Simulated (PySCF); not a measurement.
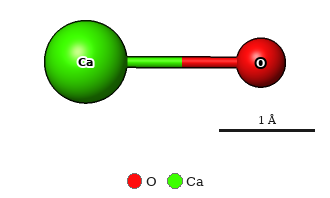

*The input geometry (ball-and-stick view, seen on its broad side). Sticks mark near contacts.*

# Run report: CaO (charge +1), single-point calculation

System: CaO (Calcium monoxide), charge +1, multiplicity 2.
Method: revPBE/def2-TZVPP, UKS (PySCF 2.14.0).

The geometry is that of the parent species in another charge or spin state. The geometry comes from this level: GFN2-xTB.

The input (calc.py):
```python
from pyscf import gto, dft

mol = gto.Mole()
mol.atom = 'input.xyz'
mol.charge = 1
mol.spin = 1
mol.max_memory = 1860
mol.basis = 'def2-tzvpp'
mol.verbose = 3
mol.build()

mf = dft.UKS(mol)
mf.xc = 'revpbe'
mf.grids.level = 5
mf.conv_tol = 1e-10
mf.kernel()
if not mf.converged:
    mf = mf.newton().run(mf.mo_coeff, mf.mo_occ)

e_tot = mf.e_tot
print('Final energy', e_tot)
```

File input.xyz:
```
2

O      0.000000     0.000000     0.000000
Ca     0.000000     0.000000     1.845680
```

Run on 1 thread of Arm Neoverse V1, 24 GiB of memory available, shared host.

Command:
```bash
OMP_NUM_THREADS=1 python calc.py
```

Log:
```
WARN: HOMO -0.423777924704409 >= LUMO -0.423777924704412

converged SCF energy = -752.432562800743  <S^2> = 0.75356109  2S+1 = 2.0035579
Final energy -752.4325628007434
```

Results in brief:

```tsv
quantity	value
outcome	converged
total energy	−752.432563 hartree
basis functions	67
⟨S²⟩	0.754
wall time	12 s
peak memory	0.31 GiB
```

Notes:

Further notes kept with the run: dipole of an ion depends on the origin.
